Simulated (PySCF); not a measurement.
**Excited-state calculation, with input and output: C7H6N2**

System: C7H6N2.
Method: TDDFT PBE0/def2-SVPD, vertical, gas phase, core orbitals frozen in the response (PySCF 2.14.0).

The geometry comes from this level: GFN2-xTB.

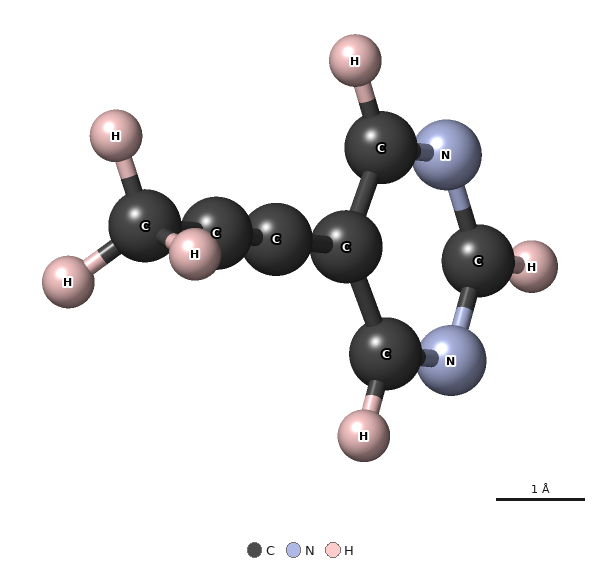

**Figure 1.** The structure (ball-and-stick view, seen at a tilt). Bond lengths as drawn: C–C 1.20 to 1.44 Å, C–H 1.08 to 1.09 Å and C–N 1.32 Å.

Input file:
```
{"job": {"kind": "uv", "xc": "PBE0", "basis": "def2-SVPD", "nstates": 6, "ntriplets": 2}, "charge": 0, "multiplicity": 1}
C     -3.465846     0.142064    -0.095335
C     -2.025250     0.084446    -0.058444
C     -0.823074     0.036192    -0.024289
C      0.584312    -0.021760     0.014272
C      1.285271    -1.231848    -0.047185
N      2.603278    -1.283069    -0.012521
C      3.246229    -0.132500     0.084032
N      2.696822     1.067570     0.152506
C      1.379088     1.125784     0.118137
H     -3.878320    -0.319285     0.802068
H     -3.798633     1.178359    -0.146553
H     -3.836947    -0.394394    -0.968476
H      0.765487    -2.178383    -0.125835
H      4.326925    -0.177349     0.110254
H      0.936244     2.112163     0.175458
```

The first line tells a small driver script what to run in PySCF; the rest is the geometry in Å.

Launch command:
```bash
OMP_NUM_THREADS=1 python <driver script> task.json out
```

What the program printed:
```
coarse grid: 13448 points
cycle   1  E = -378.9923127338  dE =  1.648e+00  |g| = 4.156e-01  |ddm| = 1.546e+01
cycle   2  E = -378.9767467058  dE =  1.557e-02  |g| = 5.115e-01  |ddm| = 4.720e+00
cycle   3  E = -379.0350160813  dE = -5.827e-02  |g| = 9.582e-02  |ddm| = 2.414e+00
cycle   4  E = -379.0362186884  dE = -1.203e-03  |g| = 6.218e-02  |ddm| = 2.991e-01
cycle   5  E = -379.0371484225  dE = -9.297e-04  |g| = 1.656e-02  |ddm| = 1.564e-01
cycle   6  E = -379.0372104133  dE = -6.199e-05  |g| = 3.897e-03  |ddm| = 6.798e-02
cycle   7  E = -379.0372141308  dE = -3.718e-06  |g| = 1.738e-03  |ddm| = 1.771e-02
final grid: 132672 points
cycle   8  E = -379.0869278641  dE = -3.738e-05  |g| = 6.394e-03  |ddm| = 4.434e-01
cycle   9  E = -379.0869244548  dE =  3.409e-06  |g| = 7.584e-03  |ddm| = 5.258e-02
cycle  10  E = -379.0869380661  dE = -1.361e-05  |g| = 1.978e-03  |ddm| = 2.391e-02
cycle  11  E = -379.0869390319  dE = -9.658e-07  |g| = 4.553e-04  |ddm| = 4.572e-03
cycle  12  E = -379.0869390774  dE = -4.548e-08  |g| = 1.714e-04  |ddm| = 1.333e-03
cycle  13  E = -379.0869390845  dE = -7.099e-09  |g| = 5.041e-05  |ddm| = 5.540e-04
cycle  14  E = -379.0869390850  dE = -5.502e-10  |g| = 1.608e-05  |ddm| = 1.739e-04
```

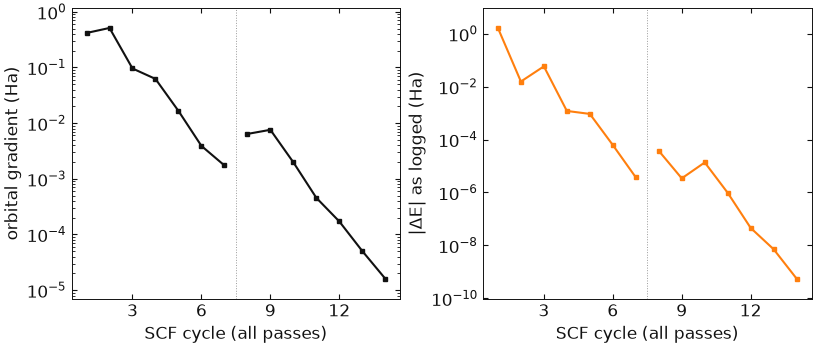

**Figure 2.** Convergence of the self-consistent field: orbital gradient and size of the energy change against the SCF cycle. The dotted line marks the change from a coarse to the final integration grid. The first 7 cycles use a coarse grid, the final grid takes over at cycle 8, and the field converges after 14 cycles in all.

```
converged SCF energy = -379.0869390850

Static polarisability (au): isotropic 98.181, principal 54.459 82.805 157.281

Singlet excitations
state   eV       nm        f      main configurations
  1   4.2235    293.6   0.00001   H-1->L 0.98
  2   4.2713    290.3   0.00488   H-1->L+1 0.97
  3   4.9872    248.6   0.03046   H->L+1 0.93
  4   5.1563    240.5   0.40625   H->L 0.92
  5   5.3506    231.7   0.00008   H-2->L 0.96
  6   5.7970    213.9   0.00254   H-3->L 0.94

Triplet excitations (Tamm-Dancoff, eV): 3.5636 3.7628
```

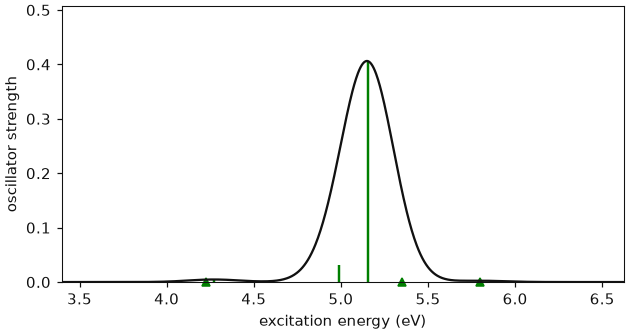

**Figure 3.** Computed excitations as sticks (degenerate states added up, dark ones marked on the axis), with a Gaussian envelope of 0.35 eV full width at half maximum, scaled to the tallest. Of the 6 states the lowest lies at 4.22 eV (f = 0.000); the strongest line is at 5.16 eV, or 240 nm (f = 0.406).

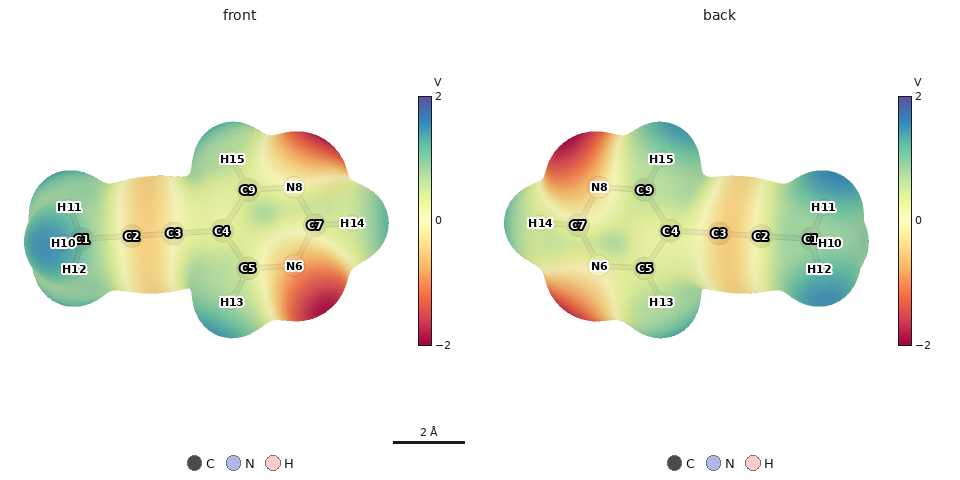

**Figure 4.** The molecular electrostatic potential painted on the density surface at 0.004 e/bohr³, seen at a tilt and from behind; the colour scale runs from red (negative) to blue (positive). A positive charge is drawn to the negative regions and a negative charge to the positive ones. Its dipole moment is 3.37 D.

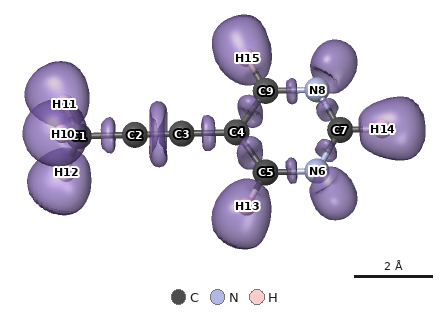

**Figure 5.** Isosurface of the electron localisation function at 0.85 (purple), seen at a tilt. Core shells and regions of very low density are left out. Values along the shortest contacts: C–C (1.20 Å): the ELF peaks at about 0.85 between the atoms; a double or triple bond. C–N (1.32 Å): the ELF peaks at about 0.95 between the atoms (a shared electron pair).

Results in brief:

| quantity | value |
| --- | --- |
| outcome | converged |
| total energy | −379.086939 hartree |
| HOMO | −7.21 eV |
| LUMO | −1.45 eV |
| dipole moment | 3.37 D |
| mean polarisability | 98.18 a.u. |
| lowest singlet excitation | 4.22 eV |
| hardware | 1 CPU thread, shared host |
| wall time | 33 s |
| peak memory | 0.89 GiB |

Hardware used: one thread of AMD EPYC 9R14. The machine was shared with other jobs.
